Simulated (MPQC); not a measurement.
# One shape, several levels: [BH2F2]− (SMILES F[BH2-]F)

We compute a comparison of 6 runs (HF/STO-3G, HF/3-21G, HF/def2-SVP, HF/def2-SVPD, B3LYP/cc-pVDZ, PBE0/def2-SVP) of [BH2F2]−. 

Program for the calculation: MPQC 2.3.1.

1 further run of the same task is left out (set aside as unsound or not needed).

## Step 1: Starting point

[BH2F2]−: 5 atoms, total charge -1, spin state singlet. SMILES: `F[BH2-]F`. The shape is that of a GFN2-xTB optimisation.

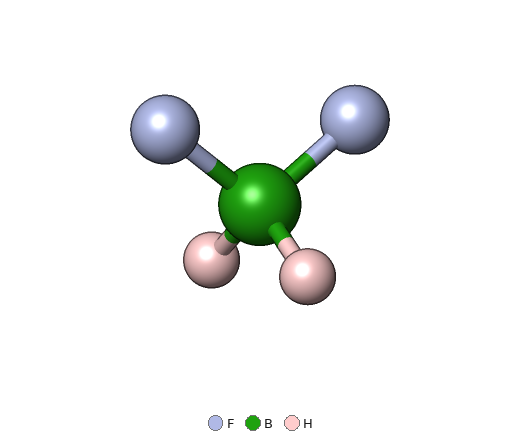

The structure, seen from a chosen angle (fluorine light blue, boron green, hydrogen pink).

## Step 2: Energy and gradient at HF/STO-3G (run 1)

The input, job.in:

```
% emacs should use -*- KeyVal -*- mode
molecule<Molecule>: (
  symmetry = c1
  unit = bohr
  { atoms geometry } = {
    F  [ -2.22415096     1.18013396     0.72410526 ]
    B  [ 0.06336252     0.02696639    -0.10599474 ]
    F  [ 0.77021457    -1.79019425     1.75115251 ]
    H  [ -0.32493841    -1.05841671    -2.11450905 ]
    H  [ 1.71551227     1.64151060    -0.25475398 ]
  }
)
basis<GaussianBasisSet>: (
  name = "STO-3G"
  molecule = $:molecule
  basisdir = "."
  puream = yes
)
mpqc: (
  checkpoint = no
  savestate = no
  restart = no
  do_energy = yes
  do_gradient = yes
  optimize = no
  mole<CLHF>: (
    molecule = $:molecule
    basis = $:basis
    total_charge = -1
    memory = 1000000000
    print_evals = yes
    print_npa = yes
    maxiter = 120
    value_accuracy = 1e-08
    guess_wavefunction<CLHF>: (
      molecule = $:molecule
      total_charge = -1
      memory = 1000000000
      value_accuracy = 1e-3
      basis<GaussianBasisSet>: (
        name = "3-21G"
        molecule = $:molecule
      )
    )
  )
)
```

The basis set STO-3G is read from a file made from the Basis Set Exchange's data (not shown).

Run with:

```
$ mpqc -o job.out job.in
```

Standard output:

```text
MPQC: Massively Parallel Quantum Chemistry
[...]
      CLSCF::init: total charge = -1
[...]
      nbasis = 31
[...]
      iter     1 energy = -220.3393457447 delta = 2.15519e-01
[...]
  LUMO is    14   A =   0.982616
  total scf energy = -221.5586094022
[...]
Value of the MolecularEnergy: -221.5586094022
  Gradient of the MolecularEnergy:
      1   -0.0114210004
      2    0.0041940907
      3    0.0060426578
      4    0.0094783020
      5    0.0041810784
      6   -0.0151603017
      7    0.0014079652
      8   -0.0085318577
      9    0.0104486883
     10   -0.0080358666
     11   -0.0108783356
     12   -0.0081528520
[...]
      symmetry = c1
[...]
```

Run time: 0.16 s. Hardware: 1 thread of Arm Neoverse V2, shared host.

## Step 3: Energy and gradient at HF/3-21G (run 2)

The input, run.in:

```
% emacs should use -*- KeyVal -*- mode
molecule<Molecule>: (
  symmetry = c1
  unit = angstrom
  { atoms geometry } = {
    F  [ -1.176970     0.624500     0.383180 ]
    B  [ 0.033530     0.014270    -0.056090 ]
    F  [ 0.407580    -0.947330     0.926670 ]
    H  [ -0.171950    -0.560090    -1.118950 ]
    H  [ 0.907810     0.868650    -0.134810 ]
  }
)
basis<GaussianBasisSet>: (
  name = "3-21G"
  molecule = $:molecule
  basisdir = "."
  puream = yes
)
mpqc: (
  checkpoint = no
  savestate = no
  restart = no
  do_energy = yes
  do_gradient = yes
  optimize = no
  mole<CLHF>: (
    molecule = $:molecule
    basis = $:basis
    total_charge = -1
    memory = 1000000000
    print_evals = yes
    print_npa = yes
    maxiter = 120
    value_accuracy = 1e-08
    guess_wavefunction<CLHF>: (
      molecule = $:molecule
      total_charge = -1
      memory = 1000000000
      value_accuracy = 1e-3
      basis<GaussianBasisSet>: (
        name = "STO-3G"
        molecule = $:molecule
      )
    )
  )
)
```

The basis set 3-21G is read from a file made from the Basis Set Exchange's data (not shown).

Run with:

```
$ mpqc run.in > run.out
```

Standard output:

```text
MPQC: Massively Parallel Quantum Chemistry
[...]
      CLSCF::init: total charge = -1
[...]
      nbasis = 17
[...]
      iter     1 energy = -220.6503096886 delta = 5.25622e-01
[...]
  LUMO is    14   A =   0.560396
  total scf energy = -223.6264032210
[...]
Value of the MolecularEnergy: -223.6264032210
  Gradient of the MolecularEnergy:
      1    0.0079639841
      2   -0.0046483679
      3   -0.0023150306
      4    0.0035723110
      5    0.0016637957
      6   -0.0052637649
      7   -0.0032717489
      8    0.0064993689
      9   -0.0061673513
     10   -0.0026355643
     11    0.0002542908
     12    0.0083222969
[...]
      symmetry = c1
[...]
```

It took 0.32 s on 1 thread of Arm Neoverse V2, shared host.

Runs 3 to 5 aren't shown in full; the table further down has their settings and results.

## Step 4: Energy and forces at PBE0/def2-SVP (run 6)

The input, input.in:

```
% BF2H2
molecule<Molecule>: (
  symmetry = c1
  unit = bohr
  { atoms geometry } = {
    F  [ -2.22415096   1.18013396   0.72410526 ]
    B  [ 0.06336252   0.02696639  -0.10599474 ]
    F  [ 0.77021457  -1.79019425   1.75115251 ]
    H  [ -0.32493841  -1.05841671  -2.11450905 ]
    H  [ 1.71551227   1.64151060  -0.25475398 ]
  }
)
basis<GaussianBasisSet>: (
  name = "def2-SVP"
  molecule = $:molecule
  basisdir = "."
  puream = yes
)
mpqc: (
  checkpoint = no
  savestate = no
  restart = no
  do_energy = yes
  do_gradient = yes
  optimize = no
  mole<CLKS>: (
    molecule = $:molecule
    basis = $:basis
    total_charge = -1
    memory = 1000000000
    print_evals = yes
    print_npa = yes
    maxiter = 120
    value_accuracy = 1e-08
    functional<SumDenFunctional>: (
      a0 = 0.25
      coefs = [ 0.75 1 ]
      funcs: [ <PBEXFunctional>: () <PBECFunctional>: () ]
    )
    integrator<RadialAngularIntegrator>: ( grid = xfine )
    guess_wavefunction<CLHF>: (
      molecule = $:molecule
      total_charge = -1
      memory = 1000000000
      value_accuracy = 1e-3
      basis<GaussianBasisSet>: (
        name = "STO-3G"
        molecule = $:molecule
      )
    )
  )
)
```

The basis set def2-SVP is read from a file made from the Basis Set Exchange's data (not shown).

Run with:

```
$ mpqc -o input.out input.in
```

Standard output:

```text
MPQC: Massively Parallel Quantum Chemistry
[...]
      CLSCF::init: total charge = -1
[...]
      nbasis = 17
[...]
      iter     1 energy = -220.6503095755 delta = 5.25622e-01
[...]
  Integrated electron density error = 0.005829079699
  iter     1 energy = -224.9591337989 delta = 1.42510e-01
  Integrated electron density error = 0.000230127159
  iter     2 energy = -225.0434001609 delta = 7.66377e-02
[...]
  Integrated electron density error = -0.000000856752
  iter    11 energy = -225.4582916939 delta = 4.07353e-07
  Integrated electron density error = -0.000000856748
  iter    12 energy = -225.4582916939 delta = 8.43663e-08
  Integrated electron density error = -0.000000856747
  iter    13 energy = -225.4582916939 delta = 1.88756e-08
[...]
  LUMO is    14   A =   0.356937
  total scf energy = -225.4582916939
[...]
  Integrated electron density error = -0.000000858316
  Total Gradient:
[...]
Value of the MolecularEnergy: -225.4582916939
  Gradient of the MolecularEnergy:
      1    0.0034758498
      2   -0.0028460399
      3    0.0000385365
      4    0.0101871779
      5    0.0044440188
      6   -0.0166438023
      7   -0.0025447246
      8    0.0031223953
      9   -0.0020303477
     10    0.0005771795
     11    0.0057801171
     12    0.0149656986
[...]
        symmetry = c1
[...]
```

Run time: 16 s. Hardware: 1 thread of Arm Neoverse V2, shared host; peak memory 0.13 GiB.

## Step 5: The series

| run | level | starting guess | integration grid | energy (Eh) | HOMO energy (eV) | LUMO energy (eV) | HOMO–LUMO gap (eV) | wall time |
| --- | --- | --- | --- | --- | --- | --- | --- | --- |
| 1 | HF/STO-3G | 3-21G | – | -221.558609 | -0.62 | 26.74 | 27.36 | 0.16 s |
| 2 | HF/3-21G | STO-3G | – | -223.626403 | -4.53 | 15.25 | 19.78 | 0.32 s |
| 3 | HF/def2-SVP | 3-21G | – | -224.652893 | -4.89 | 12.85 | 17.74 | 1.6 s |
| 4 | HF/def2-SVPD | STO-3G | – | -224.672347 | -5.21 | 6.64 | 11.84 | 11 s |
| 5 | B3LYP/cc-pVDZ | STO-3G | xfine | -225.870900 | -0.60 | 9.51 | 10.11 | 18 s |
| 6 | PBE0/def2-SVP | STO-3G | xfine | -225.458292 | -0.91 | 9.71 | 10.62 | 16 s |

## Step 6: Outcome

| quantity | value |
| --- | --- |
| run 6: total energy | -225.45829 Eh |
| run 6: HOMO energy | -0.91 eV |
| run 6: LUMO energy | 9.71 eV |
| run 6: HOMO–LUMO gap (to an unbound level, set by the basis) | 10.62 eV |
| run 6: largest force on an atom | 1.029 eV/Å |

In words: The HOMO–LUMO gap runs from 10.11 eV (B3LYP/cc-pVDZ) to 27.36 eV (HF/STO-3G). The two ends differ in method and basis. The empty levels of an anion lie above zero and hang on the basis. Totals of different functionals can't be ranked against each other. In run 1 the basis is minimal, so the values are rough. All runs together took 47 s, the longest 18 s.
